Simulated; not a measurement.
# C2H5FOSe: two torsions

How does the energy of C₂H₅FOSe, SMILES C[Se]C(O)F change over two coordinates at once? A grid of runs gives the map.

Method: RKS PBE0-D4/def2-SVP; program: unnamed code.

## Step 1: Where the work starts

SMILES `C[Se]C(O)F`, 10 atoms, charge 0, spin multiplicity 1.

Atoms are counted from 1 here; the program's logs count them from 0.

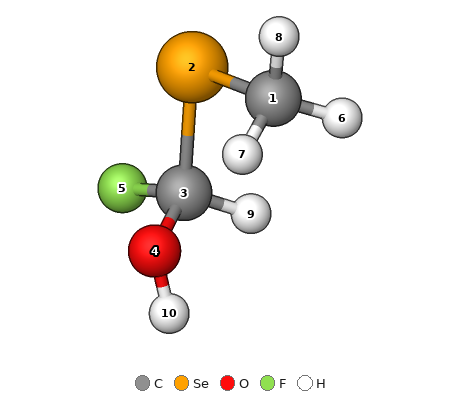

Start geometry, drawn with carbon grey, selenium orange, oxygen red, fluorine green, hydrogen white; atoms are numbered from 1 in the order of the file.

As a file:

```xyz
10
charge 0, multiplicity 1
C    -1.1432   -0.3803    1.1613
Se   -0.8060    1.2580    0.1380
C     0.8402    0.6024   -0.7457
O     0.5685   -0.5754   -1.4007
F     1.2202    1.6018   -1.6243
H    -0.3767   -0.5299    1.9461
H    -1.1653   -1.2406    0.4681
H    -2.1334   -0.2591    1.6393
H     1.6615    0.4978    0.0032
H     1.4175   -1.0259   -1.5824
```

This geometry comes from a loose relaxation at PBE in a small basis, which is not shown.

## Step 2: Geometry optimisation

The input, input.yaml:

```yaml
crystal:
  periodic: [false, false, false]
  atoms:
    - { symbol: C, position_ang: [-1.14323, -0.38026, 1.161306] }
    - { symbol: Se, position_ang: [-0.805989, 1.257974, 0.13804] }
    - { symbol: C, position_ang: [0.840157, 0.602383, -0.74565] }
    - { symbol: O, position_ang: [0.568524, -0.575397, -1.40074] }
    - { symbol: F, position_ang: [1.220244, 1.601829, -1.624312] }
    - { symbol: H, position_ang: [-0.37674, -0.529905, 1.94607] }
    - { symbol: H, position_ang: [-1.165331, -1.240645, 0.468053] }
    - { symbol: H, position_ang: [-2.133438, -0.259121, 1.639283] }
    - { symbol: H, position_ang: [1.661469, 0.497816, 0.003223] }
    - { symbol: H, position_ang: [1.417533, -1.025875, -1.582373] }
basis:
  gaussian: { orbitals: def2-SVP }
hamiltonian:
  xc: pbe0
  dispersion: d4
output:
  forces: true
relax:
  f_tol: 0.003
  max_steps: 120
```

Started as:

```console
$ dft run input.yaml --threads 1 --pin off --max-ram 2560MiB --backend cpu --events-out ev --progress --plain --runs-dir out
```

Standard output, shortened:

```text
Warning: RAYON_NUM_THREADS=1 ignored (pool sized by the plan → 1); use --threads N
[...]
Functional definition: PBE0
[...]
1213 factors; integrals over basis functions are off by at most 3.1e-4 eV
[...]
mean field -72240.41834154 eV, -2654.7864077373 hartree, gradient 5.2e-5 eV, S^2 0.000000; 0 other end points of the search recorded, 0 dependent functions left out
[...]
reference -72240.41836344 eV, -2654.7864085422 hartree; 34, 34 occupied and 79, 79 virtual orbitals, 1213 factors
relax step   1: F+E_penalty+E_count = -72240.58515555 eV  Δ(F+E_penalty+E_count) = +0.000e0 eV  max|allowed force component| = 6.963e-1 eV/Å  Δτ_max = 0.0000 Å  (26 SCF iters, accepted)
[...]
relax step   6: F+E_penalty+E_count = -72240.61512529 eV  Δ(F+E_penalty+E_count) = -5.381e-6 eV  max|allowed force component| = 7.258e-3 eV/Å  Δτ_max = 0.0037 Å  (20 SCF iters, accepted)
[...]
relax step   7: F+E_penalty+E_count = -72240.61513199 eV  Δ(F+E_penalty+E_count) = -6.701e-6 eV  max|allowed force component| = 2.595e-3 eV/Å  Δτ_max = 0.0034 Å  (20 SCF iters, accepted)
1213 factors; integrals over basis functions are off by at most 3.0e-4 eV
[...]
mean field -72240.44747834 eV, -2654.7874784951 hartree, gradient 5.5e-5 eV, S^2 0.000000; 1 other end points of the search recorded, 0 dependent functions left out
[...]
reference -72240.44750018 eV, -2654.7874792977 hartree; 34, 34 occupied and 79, 79 virtual orbitals, 1213 factors
Total energy: -72240.61515384 eV, -2654.7936404558 hartree
Atom 0 at    -1.137161    -0.375745     1.150395 Å, force    -0.000034     0.001231    -0.000255 eV/Å
Atom 1 at    -0.798092     1.242210     0.133952 Å, force    -0.000284    -0.000169     0.000592 eV/Å
Atom 2 at     0.832049     0.596487    -0.733289 Å, force     0.002595    -0.001778     0.000382 eV/Å
Atom 3 at     0.576908    -0.578586    -1.373167 Å, force    -0.000200    -0.001054    -0.000333 eV/Å
Atom 4 at     1.206311     1.571803    -1.613362 Å, force     0.000095     0.000956    -0.000026 eV/Å
Atom 5 at    -0.370758    -0.532043     1.922179 Å, force     0.000732     0.000176     0.000267 eV/Å
Atom 6 at    -1.176764    -1.232099     0.465884 Å, force    -0.000030    -0.001265    -0.000942 eV/Å
Atom 7 at    -2.113461    -0.246659     1.636370 Å, force    -0.000009     0.000343     0.000150 eV/Å
Atom 8 at     1.647046     0.503888     0.009525 Å, force    -0.002069     0.000710    -0.000305 eV/Å
Atom 9 at     1.417121    -1.000458    -1.595590 Å, force    -0.000794     0.000849     0.000470 eV/Å
Dipole moment:     0.308818    -0.491222     0.270079 e Å
```

Run time: 40 s. Hardware: 1 thread of Arm Neoverse V2, shared host; peak memory 0.28 GiB.

Energy and force along the way:

```
step  energy from step 1 (eV)  largest force component (eV/Å)
   1                   0.0000                          0.6963
   2                  -0.0267                          0.2252
   3                  -0.0293                          0.0702
   4                  -0.0298                          0.0173
   5                  -0.0300                          0.0125
   6                  -0.0300                          0.0073
   7                  -0.0300                          0.0026
```

Bond lengths before and after, largest changes first:

| bond | before (Å) | after (Å) | change (Å) |
| --- | --- | --- | --- |
| Se2–C3 | 1.980 | 1.956 | -0.024 |
| C1–Se2 | 1.961 | 1.941 | -0.020 |
| C3–F5 | 1.384 | 1.366 | -0.018 |
| C3–O4 | 1.375 | 1.362 | -0.013 |
| O4–H10 | 0.978 | 0.966 | -0.012 |
| C3–H9 | 1.116 | 1.107 | -0.010 |
| C1–H6 | 1.107 | 1.099 | -0.008 |
| C1–H7 | 1.105 | 1.097 | -0.008 |

## Step 3: Setting up the map

First coordinate, dihedral C1–Se2–C3–O4: 18 values from −180 to 160 °, periodic. Second coordinate, dihedral Se2–C3–O4–H10: 18 values from −180 to 160 °, periodic.

Nothing else is relaxed (all other coordinates rigid). Energies count from the relaxed molecule at the same level. Points are written as (first, second).

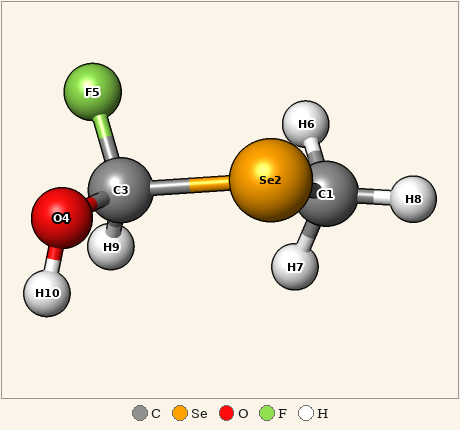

The geometry at (160°, −100°).

Of the runs on the grid, 3 are shown in the steps below; the others differ only in the two coordinates.

## Step 4: Grid point (160°, −100°)

The input, input.yaml:

```yaml
crystal:
  periodic: [false, false, false]
  atoms:
    - { symbol: C, position_ang: [-1.137161, -0.375745, 1.150395] }
    - { symbol: Se, position_ang: [-0.798092, 1.24221, 0.133952] }
    - { symbol: C, position_ang: [0.832049, 0.596487, -0.733289] }
    - { symbol: O, position_ang: [1.083383, 1.337786, -1.848029] }
    - { symbol: F, position_ang: [1.831165, 0.729007, 0.18869] }
    - { symbol: H, position_ang: [-0.370758, -0.532043, 1.922179] }
    - { symbol: H, position_ang: [-1.176764, -1.232099, 0.465884] }
    - { symbol: H, position_ang: [-2.113461, -0.246659, 1.63637] }
    - { symbol: H, position_ang: [0.741927, -0.483604, -0.956555] }
    - { symbol: H, position_ang: [0.781563, 0.846206, -2.623051] }
basis:
  gaussian: { orbitals: def2-SVP }
hamiltonian:
  xc: pbe0
  dispersion: d4
output:
  forces: true
```

Started as:

```console
$ dft run input.yaml --threads 1 --pin off --max-ram 2560MiB --backend cpu --events-out ev --progress --plain --runs-dir out
```

Standard output, shortened:

```text
Warning: RAYON_NUM_THREADS=1 ignored (pool sized by the plan → 1); use --threads N
[...]
[... 1 set-up line as earlier in the session ...]
[...]
1118 factors; integrals over basis functions are off by at most 1.1e-3 eV
[...]
mean field -72240.31794905 eV, -2654.7827183812 hartree, gradient 2.2e-5 eV, S^2 0.000000; 0 other end points of the search recorded, 0 dependent functions left out
[...]
reference -72240.31797083 eV, -2654.7827191818 hartree; 34, 34 occupied and 79, 79 virtual orbitals, 1118 factors
Total energy: -72240.48321596 eV, -2654.7887918284 hartree
Atom 0 at    -1.137161    -0.375745     1.150395 Å, force     0.033057     0.112224     0.106450 eV/Å
Atom 1 at    -0.798092     1.242210     0.133952 Å, force    -0.399987    -0.032760    -0.113485 eV/Å
Atom 2 at     0.832049     0.596487    -0.733289 Å, force    -0.097001    -0.094847     0.549463 eV/Å
Atom 3 at     1.083383     1.337786    -1.848029 Å, force     0.351516     0.042000    -0.052584 eV/Å
Atom 4 at     1.831165     0.729007     0.188690 Å, force     0.177537     0.014860    -0.699789 eV/Å
Atom 5 at    -0.370758    -0.532043     1.922179 Å, force     0.014155     0.012330    -0.048319 eV/Å
Atom 6 at    -1.176764    -1.232099     0.465884 Å, force    -0.056647    -0.103237     0.043485 eV/Å
Atom 7 at    -2.113461    -0.246659     1.636370 Å, force    -0.009049    -0.063044    -0.020041 eV/Å
Atom 8 at     0.741927    -0.483604    -0.956555 Å, force    -0.109240    -0.010591     0.047250 eV/Å
Atom 9 at     0.781563     0.846206    -2.623051 Å, force     0.095659     0.123063     0.187568 eV/Å
Dipole moment:    -0.240450    -0.558751    -0.284639 e Å
```

Run time: 5.2 s. Hardware: 1 thread of Arm Neoverse V2, shared host; peak memory 0.24 GiB.

On the map this point reads 12.7 kJ/mol.

## Step 5: Point (60°, 40°)

The input, input.yaml:

```yaml
crystal:
  periodic: [false, false, false]
  atoms:
    - { symbol: C, position_ang: [-1.137161, -0.375745, 1.150395] }
    - { symbol: Se, position_ang: [-0.798092, 1.24221, 0.133952] }
    - { symbol: C, position_ang: [0.832049, 0.596487, -0.733289] }
    - { symbol: O, position_ang: [0.55125, -0.515173, -1.468612] }
    - { symbol: F, position_ang: [1.272194, 1.619096, -1.524734] }
    - { symbol: H, position_ang: [-0.370758, -0.532043, 1.922179] }
    - { symbol: H, position_ang: [-1.176764, -1.232099, 0.465884] }
    - { symbol: H, position_ang: [-2.113461, -0.246659, 1.63637] }
    - { symbol: H, position_ang: [1.618774, 0.414078, 0.023254] }
    - { symbol: H, position_ang: [-0.299426, -0.39001, -1.909169] }
basis:
  gaussian: { orbitals: def2-SVP }
hamiltonian:
  xc: pbe0
  dispersion: d4
output:
  forces: true
```

Started as:

```console
$ dft run input.yaml --threads 1 --pin off --max-ram 2560MiB --backend cpu --events-out ev --progress --plain --runs-dir out
```

Standard output, shortened:

```text
Warning: RAYON_NUM_THREADS=1 ignored (pool sized by the plan → 1); use --threads N
[...]
[... 1 set-up line as earlier in the session ...]
[...]
1118 factors; integrals over basis functions are off by at most 1.1e-3 eV
[...]
mean field -72240.56073075 eV, -2654.7916404443 hartree, gradient 1.9e-5 eV, S^2 0.000000; 0 other end points of the search recorded, 0 dependent functions left out
[...]
reference -72240.56075235 eV, -2654.7916412379 hartree; 34, 34 occupied and 79, 79 virtual orbitals, 1118 factors
Total energy: -72240.72952860 eV, -2654.7978436507 hartree
Atom 0 at    -1.137161    -0.375745     1.150395 Å, force    -0.010361    -0.020643    -0.037102 eV/Å
Atom 1 at    -0.798092     1.242210     0.133952 Å, force    -0.223525     0.406034     0.259438 eV/Å
Atom 2 at     0.832049     0.596487    -0.733289 Å, force    -0.217216     0.036010    -0.297382 eV/Å
Atom 3 at     0.551250    -0.515173    -1.468612 Å, force     0.682632    -0.163499     0.316071 eV/Å
Atom 4 at     1.272194     1.619096    -1.524734 Å, force    -0.085464     0.009035     0.020839 eV/Å
Atom 5 at    -0.370758    -0.532043     1.922179 Å, force     0.003334     0.004092    -0.027645 eV/Å
Atom 6 at    -1.176764    -1.232099     0.465884 Å, force     0.015792    -0.054096     0.064477 eV/Å
Atom 7 at    -2.113461    -0.246659     1.636370 Å, force     0.001532    -0.003375    -0.008033 eV/Å
Atom 8 at     1.618774     0.414078     0.023254 Å, force    -0.139248    -0.388859    -0.269068 eV/Å
Atom 9 at    -0.299426    -0.390010    -1.909169 Å, force    -0.027476     0.175300    -0.021594 eV/Å
Dipole moment:    -0.229399    -0.312107     0.230306 e Å
```

Wall time 4.6 s (1 thread of Arm Neoverse V2, shared host); peak memory 0.25 GiB.

On the map this point reads −11.0 kJ/mol.

## Step 6: The run at (100°, 120°)

The input, input.yaml:

```yaml
crystal:
  periodic: [false, false, false]
  atoms:
    - { symbol: C, position_ang: [-1.137161, -0.375745, 1.150395] }
    - { symbol: Se, position_ang: [-0.798092, 1.24221, 0.133952] }
    - { symbol: C, position_ang: [0.832049, 0.596487, -0.733289] }
    - { symbol: O, position_ang: [0.545654, 0.183372, -1.999247] }
    - { symbol: F, position_ang: [1.702684, 1.649015, -0.737826] }
    - { symbol: H, position_ang: [-0.370758, -0.532043, 1.922179] }
    - { symbol: H, position_ang: [-1.176764, -1.232099, 0.465884] }
    - { symbol: H, position_ang: [-2.113461, -0.246659, 1.63637] }
    - { symbol: H, position_ang: [1.296375, -0.202082, -0.123981] }
    - { symbol: H, position_ang: [1.064462, 0.708397, -2.622619] }
basis:
  gaussian: { orbitals: def2-SVP }
hamiltonian:
  xc: pbe0
  dispersion: d4
output:
  forces: true
```

Started as:

```console
$ dft run input.yaml --threads 1 --pin off --max-ram 2560MiB --backend cpu --events-out ev --progress --plain --runs-dir out
```

Standard output, shortened:

```text
Warning: RAYON_NUM_THREADS=1 ignored (pool sized by the plan → 1); use --threads N
[...]
[... 1 set-up line as earlier in the session ...]
[...]
1117 factors; integrals over basis functions are off by at most 1.4e-3 eV
[...]
mean field -72240.26117640 eV, -2654.7806320251 hartree, gradient 1.7e-5 eV, S^2 0.000000; 0 other end points of the search recorded, 0 dependent functions left out
[...]
reference -72240.26119851 eV, -2654.7806328375 hartree; 34, 34 occupied and 79, 79 virtual orbitals, 1117 factors
Total energy: -72240.42576757 eV, -2654.7866806391 hartree
Atom 0 at    -1.137161    -0.375745     1.150395 Å, force     0.000183     0.015665    -0.027848 eV/Å
Atom 1 at    -0.798092     1.242210     0.133952 Å, force    -0.252027     0.051435     0.468450 eV/Å
Atom 2 at     0.832049     0.596487    -0.733289 Å, force    -0.080265     0.381865     0.289132 eV/Å
Atom 3 at     0.545654     0.183372    -1.999247 Å, force     0.452429    -0.132134    -0.381442 eV/Å
Atom 4 at     1.702684     1.649015    -0.737826 Å, force     0.144306    -0.104547    -0.408294 eV/Å
Atom 5 at    -0.370758    -0.532043     1.922179 Å, force    -0.003769     0.011721    -0.010901 eV/Å
Atom 6 at    -1.176764    -1.232099     0.465884 Å, force    -0.077130    -0.080356     0.055134 eV/Å
Atom 7 at    -2.113461    -0.246659     1.636370 Å, force     0.000332    -0.052809    -0.015612 eV/Å
Atom 8 at     1.296375    -0.202082    -0.123981 Å, force    -0.183302    -0.088462    -0.018139 eV/Å
Atom 9 at     1.064462     0.708397    -2.622619 Å, force    -0.000757    -0.002376     0.049519 eV/Å
Dipole moment:     0.122886    -0.270937    -0.004453 e Å
```

Wall time 4.8 s (1 thread of Arm Neoverse V2, shared host); peak memory 0.24 GiB.

Energy on the map's scale: 18.3 kJ/mol.

## Step 7: The map

324 points were computed. Energies in kJ/mol, from the relaxed molecule at the same level; the table lists every other line.

```csv
"dihedral Se2–C3–O4–H10 (°) ↓, dihedral C1–Se2–C3–O4 (°) →",−180,−140,−100,−60,−20,20,60,100,140
140,6.3,17.2,16.4,3.9,9.0,12.2,9.8,15.8,12.5
100,2.1,12.1,16.5,6.5,10.2,10.5,5.3,15.7,13.0
60,−7.2,−4.9,1.8,1.1,7.5,4.2,−9.7,3.1,6.9
20,1.2,−2.6,−2.4,2.7,16.6,20.1,−4.9,1.0,9.8
−20,13.2,17.0,9.1,4.3,22.7,33.4,18.0,12.8,13.3
−60,12.4,24.1,20.2,7.2,18.1,26.3,23.7,23.4,16.3
−100,9.2,19.0,20.8,9.8,14.4,17.3,15.7,24.5,19.3
−140,3.6,8.4,10.8,4.3,7.7,8.3,3.6,14.9,15.2
−180,1.7,7.5,6.4,−1.7,3.5,5.5,1.2,8.4,9.1
```

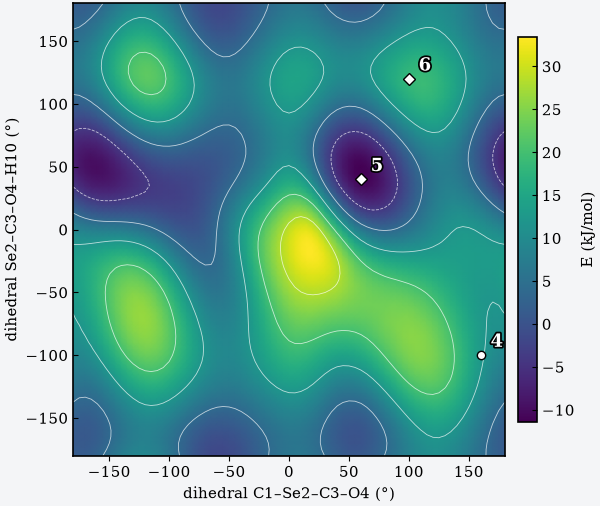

The map; numbers mark the steps of this session that print a point's run. In the figure: a smooth colour map.

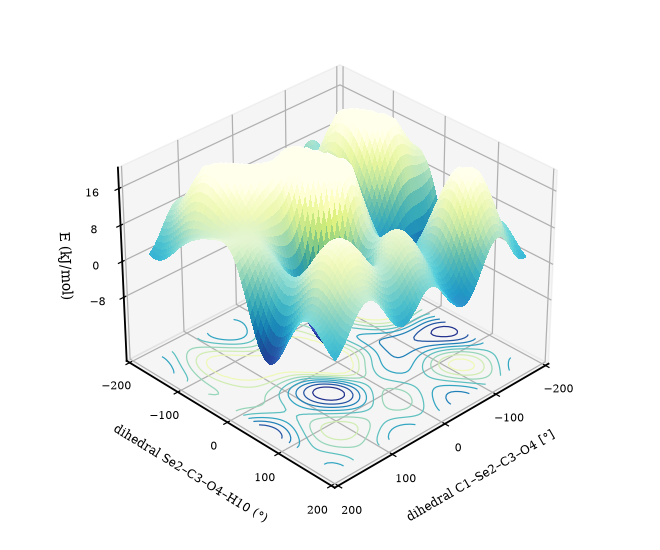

The same map in relief. In the figure: a relief with its contours projected below, the highest walls cut off.

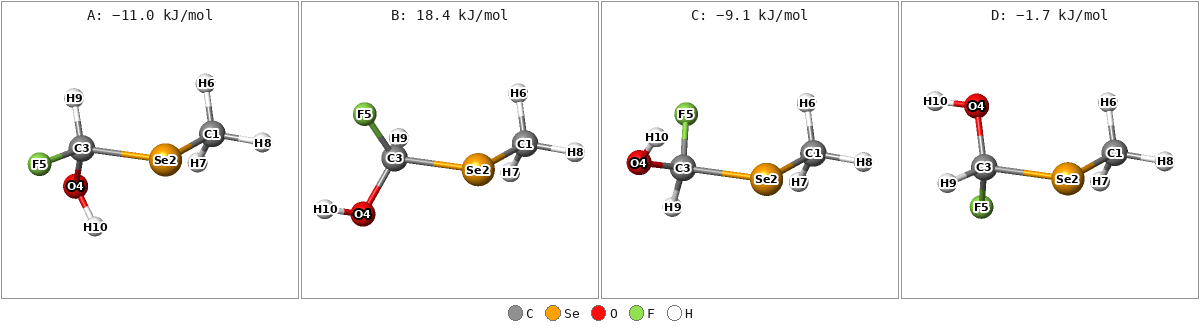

Structures on the grid, at one scale: A at (60°, 40°); B at (120°, 120°); C at (−160°, 40°); D at (−60°, −180°).

On the same grid, dipole moment (D):

| dihedral Se2–C3–O4–H10 (°) ↓, dihedral C1–Se2–C3–O4 (°) → | −180 | −140 | −100 | −60 | −20 | 20 | 60 | 100 | 140 |
| --- | --- | --- | --- | --- | --- | --- | --- | --- | --- |
| 140 | 1.76 | 1.83 | 1.78 | 1.70 | 1.86 | 1.97 | 1.91 | 1.86 | 1.78 |
| 100 | 1.13 | 1.47 | 1.66 | 1.67 | 1.73 | 1.67 | 1.39 | 1.11 | 0.95 |
| 60 | 0.86 | 1.01 | 1.27 | 1.54 | 1.78 | 1.83 | 1.70 | 1.44 | 1.06 |
| 20 | 1.61 | 1.26 | 1.30 | 1.75 | 2.37 | 2.67 | 2.64 | 2.54 | 2.13 |
| −20 | 2.15 | 1.39 | 1.20 | 1.76 | 2.52 | 3.20 | 3.33 | 3.25 | 2.85 |
| −60 | 2.54 | 1.62 | 1.13 | 1.78 | 2.61 | 3.28 | 3.64 | 3.63 | 3.24 |
| −100 | 2.88 | 2.09 | 1.57 | 1.99 | 2.83 | 3.47 | 3.81 | 3.87 | 3.52 |
| −140 | 2.82 | 2.17 | 1.68 | 1.90 | 2.64 | 3.26 | 3.55 | 3.63 | 3.37 |
| −180 | 2.34 | 1.97 | 1.62 | 1.64 | 2.13 | 2.57 | 2.77 | 2.83 | 2.68 |

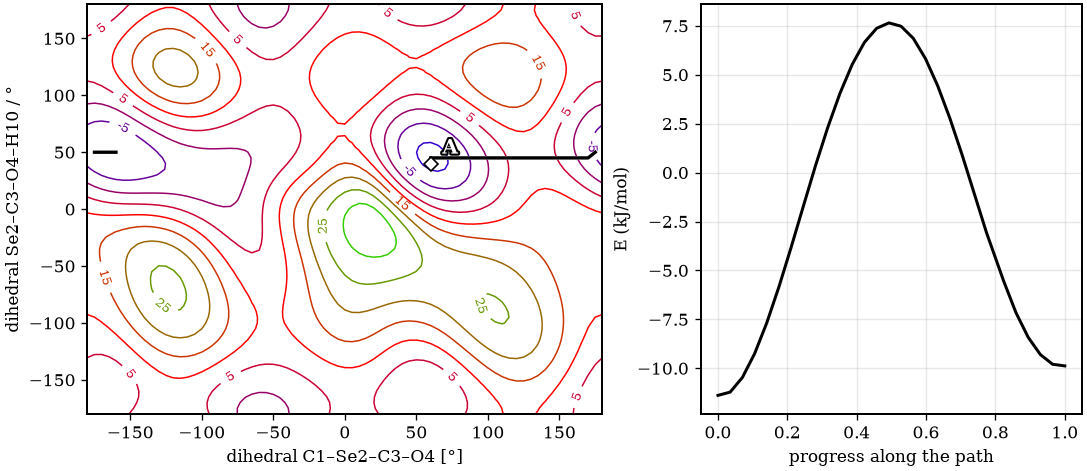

The easiest path on the interpolated surface, from its minimum near A. Drawn: contour lines labelled in kJ/mol, a line along the lowest path, the energy along the path at the right. Between grid points the surface is interpolated.

## Step 8: Outcome

| quantity | value |
| --- | --- |
| lowest point | (60°, 40°), −11.0 kJ/mol |
| highest computed point | (20°, −20°), 44.4 kJ/mol above the lowest |
| dipole moment (D) | 0.74 at (160°, 80°) to 3.88 at (80°, −100°); 2.16 at the lowest point |
| time for the whole task | 28 min on 1 thread, shared host |

In words: The lowest computed point is at (60°, 40°), −11.0 kJ/mol from the relaxed molecule at the same level. Higher local minima lie near (−160°, 40°) (2.0 kJ/mol above the lowest at that grid point); (−60°, −180°) (9.3 kJ/mol above the lowest at that grid point); (60°, −160°) (11.4 kJ/mol above the lowest at that grid point). The highest computed point, (20°, −20°), lies 44.4 kJ/mol above the lowest. On the interpolated surface the easiest way out of the lowest well to the well at (−160°, 40°) passes a barrier of about 19 kJ/mol. Round the minimum the valley is somewhat tilted: raising dihedral C1–Se2–C3–O4 shifts the best value of dihedral Se2–C3–O4–H10 downwards (coupling k₁₂/√(k₁₁k₂₂) about 0.3).
